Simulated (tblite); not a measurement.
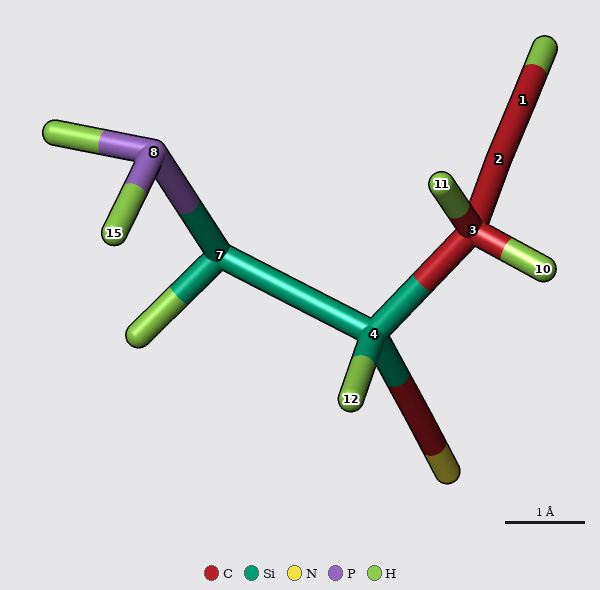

*The input geometry (stick view, seen at a tilt; atoms are numbered from 1 in the order of the input).*

# Geometry relaxation, with input and output: C4H7NPSi2 (part 1 of 3)

C4H7NPSi2, multiplicity 2, computed with GFN2-xTB geometry optimisation, gas phase (tblite 0.8.0).

It belongs to a series of runs on one base structure; here: H removed from Si.

Input file:
```
{"job": {"kind": "relax", "xc": "GFN2-xTB", "basis": "xTB"}, "charge": 0, "multiplicity": 2}
C      2.876900     1.239600    -0.428900
C      2.144800     0.525400     0.198800
C      1.287800    -0.367300     1.002500
Si    -0.122100    -1.130500     0.028600
C      0.489000    -2.147300    -1.408300
N      0.861100    -2.766000    -2.325100
Si    -1.455700     0.530100    -0.836900
P     -2.296000     1.814400     0.784400
H      3.520000     1.875800    -0.987200
H      1.883400    -1.165400     1.439500
H      0.863000     0.198600     1.842100
H     -0.945000    -1.979400     0.963200
H     -2.625500    -0.053800    -1.540300
H     -3.216600     2.531500    -0.020200
H     -3.269500     0.902400     1.266000
```

The first line tells a small driver script what to run in tblite; the rest is the geometry in Å.

Hardware: 1 CPU thread, shared host.

Launched with:
```bash
OMP_NUM_THREADS=1 python <driver script> task.json out
```

Log:
```
step      E/eV     max force
  0    -566.89062    2.469
  1    -566.79365    7.655
  2    -566.98287    0.409
  3    -566.99697    0.869
  4    -567.02327    0.705
  5    -567.04133    0.359
  6    -567.05720    0.258
  7    -567.06009    0.214
  8    -567.06614    0.265
  9    -567.07245    0.370
 10    -567.07943    0.302
 11    -567.08420    0.170
 12    -567.08756    0.193
 13    -567.09043    0.232
 14    -567.09294    0.167
 15    -567.09447    0.095
 16    -567.09543    0.067
 17    -567.09620    0.092
 18    -567.09686    0.072
 19    -567.09746    0.073
 20    -567.09808    0.068
 21    -567.09887    0.099
 22    -567.09993    0.107
 23    -567.10115    0.102
 24    -567.10232    0.110
 25    -567.10344    0.098
 26    -567.10460    0.094
 27    -567.10569    0.075
 28    -567.10664    0.088
 29    -567.10748    0.092
 30    -567.10827    0.079
 31    -567.10912    0.077
 32    -567.10999    0.086
 33    -567.11080    0.080
 34    -567.11160    0.074
 35    -567.11253    0.101
 36    -567.11368    0.105
 37    -567.11496    0.102
 38    -567.11606    0.071
 39    -567.11675    0.062
 40    -567.11731    0.081
 41    -567.11820    0.097
 42    -567.11947    0.104
 43    -567.12074    0.103
 44    -567.12152    0.061
 45    -567.12195    0.051
 46    -567.12241    0.071
 47    -567.12311    0.109
 48    -567.12411    0.142
 49    -567.12526    0.124
 50    -567.12619    0.065
 51    -567.12670    0.059
 52    -567.12738    0.082
 53    -567.12802    0.100
 54    -567.12862    0.062
 55    -567.12894    0.055
 56    -567.12916    0.046
 57    -567.12938    0.059
 58    -567.12990    0.063
 59    -567.13042    0.071
 60    -567.13097    0.050
 61    -567.13134    0.046
 62    -567.13161    0.043
 63    -567.13188    0.063
 64    -567.13223    0.060
 65    -567.13261    0.066
 66    -567.13295    0.072
 67    -567.13341    0.069
 68    -567.13406    0.063
 69    -567.13479    0.074
 70    -567.13569    0.119
 71    -567.13668    0.134
 72    -567.13760    0.109
 73    -567.13833    0.072
 74    -567.13835    0.208
 75    -567.13955    0.108
 76    -567.14048    0.098
 77    -567.14339    0.072
 78    -567.14390    0.117
 79    -567.14447    0.052
 80    -567.14502    0.058
 81    -567.14706    0.109
 82    -567.14934    0.207
 83    -567.15163    0.200
 84    -567.15343    0.125
 85    -567.15470    0.107
 86    -567.15514    0.113
 87    -567.15603    0.117
 88    -567.15704    0.103
 89    -567.15807    0.220
 90    -567.16025    0.114
 91    -567.16176    0.114
 92    -567.16326    0.202
 93    -567.16414    0.107
 94    -567.16544    0.073
 95    -567.16799    0.163
 96    -567.16948    0.093
 97    -567.17045    0.064
 98    -567.17156    0.134
 99    -567.17265    0.136
100    -567.17459    0.130
101    -567.17564    0.100
102    -567.17642    0.088
103    -567.17734    0.099
104    -567.17887    0.141
105    -567.18162    0.183
106    -567.18388    0.287
107    -567.19033    0.293
108    -567.19004    0.397
109    -567.19661    0.404
110    -567.19896    0.287
111    -567.20204    0.143
112    -567.20443    0.225
113    -567.20677    0.248
114    -567.20922    0.162
115    -567.21051    0.224
116    -567.21135    0.138
117    -567.21228    0.133
118    -567.21312    0.137
119    -567.21373    0.058
120    -567.21399    0.042
121    -567.21417    0.029
122    -567.21434    0.033
123    -567.21453    0.043
124    -567.21490    0.048
125    -567.21529    0.050
126    -567.21565    0.047
127    -567.21593    0.047
128    -567.21625    0.055
129    -567.21681    0.083
130    -567.21781    0.105
131    -567.21923    0.114
132    -567.22058    0.118
133    -567.22161    0.075
134    -567.22225    0.045
135    -567.22274    0.048
136    -567.22324    0.052
137    -567.22380    0.073
138    -567.22461    0.103
139    -567.22580    0.127
140    -567.22732    0.142
141    -567.22889    0.131
142    -567.22981    0.134
143    -567.23063    0.099
144    -567.23104    0.098
145    -567.23123    0.091
146    -567.23147    0.064
147    -567.23180    0.060
148    -567.23235    0.046
149    -567.23259    0.029
150    -567.23281    0.052
151    -567.23297    0.057
152    -567.23310    0.047
153    -567.23323    0.046
154    -567.23337    0.056
155    -567.23355    0.076
156    -567.23384    0.079
157    -567.23419    0.067
158    -567.23450    0.048
159    -567.23470    0.030
160    -567.23483    0.030
161    -567.23493    0.028
162    -567.23500    0.020
163    -567.23506    0.029
164    -567.23510    0.022
165    -567.23515    0.019
166    -567.23518    0.019
167    -567.23526    0.025
168    -567.23535    0.024
169    -567.23549    0.035
170    -567.23563    0.038
171    -567.23577    0.032
172    -567.23594    0.050
173    -567.23621    0.076
174    -567.23668    0.107
175    -567.23736    0.135
176    -567.23810    0.137
177    -567.23866    0.093
178    -567.23857    0.071
179    -567.23916    0.029
180    -567.23925    0.036
181    -567.23935    0.034
182    -567.23941    0.020
183    -567.23946    0.014
184    -567.23951    0.013
185    -567.23955    0.016
186    -567.23962    0.021
187    -567.23971    0.036
188    -567.23983    0.049
189    -567.24001    0.061
190    -567.24025    0.059
191    -567.24054    0.050
192    -567.24083    0.049
193    -567.24105    0.028
194    -567.24118    0.027
195    -567.24126    0.029
196    -567.24133    0.021
197    -567.24140    0.017
198    -567.24146    0.016
199    -567.24153    0.021
200    -567.24160    0.026
201    -567.24168    0.030
202    -567.24177    0.024
203    -567.24183    0.014
204    -567.24187    0.020
205    -567.24190    0.024
206    -567.24193    0.018
207    -567.24196    0.014
208    -567.24199    0.009
```

Trajectory as extended XYZ (Å, eV, eV/Å), 32 of the 209 frames kept, from step=0 to step=208:
```
15
Properties=species:S:1:pos:R:3:forces:R:3 step=0 energy=-566.89062
C     2.8769    1.2396   -0.4289    0.0130   0.0410  -0.0650
C     2.1448    0.5254    0.1988   -0.2920  -0.4620   0.4730
C     1.2878   -0.3673    1.0025    0.8460   0.7920  -0.0840
Si   -0.1221   -1.1305    0.0286   -1.0390  -0.3050  -0.0950
C     0.4890   -2.1473   -1.4083    0.8300  -1.3680  -1.7430
N     0.8611   -2.7660   -2.3251   -0.8020   1.3140   1.9300
Si   -1.4557    0.5301   -0.8369   -0.2970   0.1160  -0.3500
P    -2.2960    1.8144    0.7844   -0.5230   0.2900   0.2570
H     3.5200    1.8758   -0.9872   -0.3470  -0.3190   0.2720
H     1.8834   -1.1654    1.4395    0.3170   0.0100   0.0200
H     0.8630    0.1986    1.8421    0.1080   0.0420  -0.1680
H    -0.9450   -1.9794    0.9632    0.5060  -0.0240  -0.3150
H    -2.6255   -0.0538   -1.5403    0.0750  -0.0310  -0.0880
H    -3.2166    2.5315   -0.0202    0.3320  -0.4400   0.3190
H    -3.2695    0.9024    1.2660    0.2720   0.3440  -0.3630
15
Properties=species:S:1:pos:R:3:forces:R:3 step=7 energy=-567.06009
C     2.8529    1.2212   -0.4188    0.0650   0.0740  -0.0850
C     2.1472    0.5025    0.2267   -0.0800  -0.0470  -0.0830
C     1.2976   -0.3681    0.9985    0.0830   0.0580   0.0580
Si   -0.1745   -1.1079    0.0151   -0.0320   0.0060   0.0500
C     0.4880   -2.1601   -1.3808   -0.0500   0.0900   0.0440
N     0.8517   -2.7482   -2.2948    0.0150  -0.0320   0.0570
Si   -1.4990    0.5731   -0.8609   -0.0310  -0.0210   0.0130
P    -2.2926    1.8491    0.8224   -0.0610  -0.0110  -0.0830
H     3.4888    1.8503   -0.9678   -0.0330  -0.0210   0.0200
H     1.9269   -1.1483    1.4314   -0.0700  -0.0830   0.0130
H     0.8836    0.2169    1.8231   -0.0250  -0.0210   0.0790
H    -0.8738   -2.0287    0.9397    0.1660  -0.1210  -0.0600
H    -2.6366   -0.0641   -1.5724   -0.0050   0.0570  -0.0350
H    -3.2054    2.4893    0.0037    0.0140   0.1000   0.0270
H    -3.2590    0.9308    1.2130    0.0440  -0.0280  -0.0140
15
Properties=species:S:1:pos:R:3:forces:R:3 step=13 energy=-567.09043
C     2.8415    1.2174   -0.4300    0.0730   0.0840  -0.0840
C     2.1323    0.4914    0.2033   -0.0660  -0.0750   0.2090
C     1.2970   -0.3637    1.0118   -0.0140   0.0190  -0.0130
Si   -0.1902   -1.0874    0.0399   -0.0310  -0.0490  -0.0480
C     0.4712   -2.1205   -1.3657    0.0300   0.0570   0.0110
N     0.8520   -2.7529   -2.2413    0.0320  -0.0510  -0.0630
Si   -1.5188    0.5710   -0.8655    0.0310   0.0230   0.0510
P    -2.3008    1.8617    0.8081    0.0800   0.0110  -0.0050
H     3.4779    1.8498   -0.9754   -0.0570  -0.0460  -0.0120
H     1.9056   -1.1708    1.4302   -0.0080   0.0520  -0.0530
H     0.8988    0.2145    1.8519    0.0770   0.0160  -0.0320
H    -0.7667   -2.1250    0.9144   -0.0170  -0.0890   0.0930
H    -2.6490   -0.0361   -1.6080   -0.0240   0.0190  -0.0350
H    -3.2098    2.5374    0.0168   -0.0380   0.0180  -0.0050
H    -3.2455    0.9211    1.1875   -0.0670   0.0120  -0.0140
15
Properties=species:S:1:pos:R:3:forces:R:3 step=20 energy=-567.09808
C     2.8314    1.2146   -0.4349    0.0020   0.0150  -0.0210
C     2.1308    0.4972    0.2189   -0.0490  -0.0330   0.0130
C     1.2905   -0.3604    1.0166   -0.0150  -0.0140  -0.0200
Si   -0.1987   -1.1046    0.0490    0.0250  -0.0050  -0.0120
C     0.4836   -2.1088   -1.3740   -0.0120  -0.0100   0.0490
N     0.8614   -2.7577   -2.2395    0.0160   0.0360  -0.0080
Si   -1.5193    0.5666   -0.8563    0.0480  -0.0480   0.0050
P    -2.3007    1.8669    0.8039    0.0010   0.0300   0.0540
H     3.4629    1.8414   -0.9902   -0.0240  -0.0150  -0.0100
H     1.9002   -1.1749    1.4167    0.0050   0.0410   0.0190
H     0.9106    0.2200    1.8628    0.0050  -0.0500  -0.0130
H    -0.7378   -2.1685    0.9314    0.0290   0.0170  -0.0160
H    -2.6498   -0.0120   -1.6234   -0.0030   0.0170  -0.0160
H    -3.2118    2.5537    0.0224    0.0110   0.0100  -0.0270
H    -3.2577    0.9344    1.1748   -0.0400   0.0090   0.0050
15
Properties=species:S:1:pos:R:3:forces:R:3 step=27 energy=-567.10569
C     2.7975    1.2067   -0.4506   -0.0580  -0.0460   0.0090
C     2.0985    0.4997    0.2164    0.0520   0.0320  -0.0410
C     1.2840   -0.3691    1.0229   -0.0200  -0.0400   0.0320
Si   -0.1944   -1.1374    0.0639   -0.0160   0.0120   0.0310
C     0.5039   -2.1219   -1.3615    0.0040   0.0240  -0.0630
N     0.8964   -2.7244   -2.2539    0.0060   0.0090   0.0330
Si   -1.5085    0.5492   -0.8175   -0.0070  -0.0100  -0.0570
P    -2.3095    1.8731    0.8178   -0.0660   0.0040   0.0340
H     3.4194    1.8196   -1.0281    0.0170   0.0530  -0.0380
H     1.9153   -1.1665    1.4188    0.0370  -0.0400   0.0120
H     0.9030    0.1929    1.8781   -0.0320   0.0370   0.0110
H    -0.6814   -2.2155    0.9529   -0.0380  -0.0340   0.0120
H    -2.6336    0.0468   -1.6490    0.0510  -0.0070   0.0330
H    -3.1827    2.5774    0.0048    0.0670   0.0090  -0.0200
H    -3.3124    0.9774    1.1631    0.0040  -0.0040   0.0130
15
Properties=species:S:1:pos:R:3:forces:R:3 step=34 energy=-567.11160
C     2.7595    1.1965   -0.4791   -0.0340  -0.0220   0.0320
C     2.0833    0.4916    0.2138    0.0200   0.0200  -0.0380
C     1.2863   -0.3833    1.0343   -0.0260  -0.0070  -0.0120
Si   -0.1961   -1.1612    0.0843   -0.0020   0.0180   0.0170
C     0.5096   -2.1048   -1.3656    0.0220  -0.0120  -0.0070
N     0.9286   -2.6951   -2.2538   -0.0110   0.0180   0.0050
Si   -1.4916    0.5472   -0.7902   -0.0350  -0.0210   0.0420
P    -2.3232    1.8703    0.8415    0.0030  -0.0490  -0.0560
H     3.3729    1.8176   -1.0592   -0.0190   0.0150  -0.0240
H     1.9375   -1.1663    1.4302   -0.0410  -0.0050   0.0210
H     0.8912    0.1835    1.8813    0.0460   0.0030   0.0160
H    -0.6701   -2.2579    0.9635   -0.0130   0.0150  -0.0340
H    -2.6029    0.0701   -1.6564    0.0580  -0.0030   0.0460
H    -3.1260    2.5970   -0.0236    0.0140  -0.0070   0.0460
H    -3.3633    1.0027    1.1570    0.0180   0.0370  -0.0560
15
Properties=species:S:1:pos:R:3:forces:R:3 step=40 energy=-567.11731
C     2.6997    1.1852   -0.5142    0.0050   0.0220   0.0010
C     2.0575    0.4740    0.2038   -0.0100  -0.0170   0.0140
C     1.2840   -0.3985    1.0512    0.0240   0.0130   0.0090
Si   -0.1956   -1.1920    0.1145    0.0230  -0.0170   0.0070
C     0.5268   -2.0806   -1.3615    0.0230  -0.0240   0.0310
N     0.9686   -2.6463   -2.2542   -0.0070   0.0070  -0.0350
Si   -1.4713    0.5280   -0.7352    0.0280   0.0640  -0.0060
P    -2.3297    1.8589    0.8646    0.0020   0.0020   0.0020
H     3.2868    1.8153   -1.1133   -0.0330  -0.0180  -0.0040
H     1.9426   -1.1731    1.4497   -0.0050  -0.0030   0.0040
H     0.9032    0.1785    1.8978    0.0140  -0.0030   0.0080
H    -0.6525   -2.3192    0.9593   -0.0110   0.0020   0.0020
H    -2.5436    0.0960   -1.6560   -0.0560  -0.0510  -0.0290
H    -3.0471    2.6259   -0.0354    0.0110   0.0640   0.0100
H    -3.4339    1.0559    1.1070   -0.0080  -0.0400  -0.0140
15
Properties=species:S:1:pos:R:3:forces:R:3 step=47 energy=-567.12311
C     2.6573    1.1838   -0.5280    0.0110   0.0170  -0.0320
C     2.0509    0.4550    0.2026   -0.0120   0.0090   0.0310
C     1.2906   -0.4079    1.0693    0.0050  -0.0210   0.0260
Si   -0.1871   -1.1995    0.1328   -0.0300  -0.0160  -0.1040
C     0.5492   -2.0756   -1.3488    0.0050  -0.0060  -0.0350
N     0.9802   -2.6103   -2.2669   -0.0320   0.0390   0.0780
Si   -1.4512    0.5360   -0.7247   -0.0050  -0.0620  -0.0550
P    -2.3345    1.8451    0.8770   -0.0230   0.0150   0.0210
H     3.2146    1.8154   -1.1517    0.0070   0.0030  -0.0130
H     1.9446   -1.1837    1.4691    0.0470  -0.0140   0.0100
H     0.9239    0.1808    1.9129   -0.0230  -0.0100   0.0280
H    -0.6688   -2.3388    0.9473    0.0180   0.0270   0.0240
H    -2.5188    0.0642   -1.6427    0.0090   0.0040   0.0260
H    -2.9853    2.6793   -0.0182    0.0110  -0.0050   0.0380
H    -3.4702    1.0642    1.0482    0.0120   0.0190  -0.0410
```

The GFN2-xTB geometry optimisation behind this (15 atoms in its input) needed 1.7 s of wall time on one thread of Arm Neoverse V2, with a peak memory of 0.18 GiB. The machine was shared, so the time is rough.
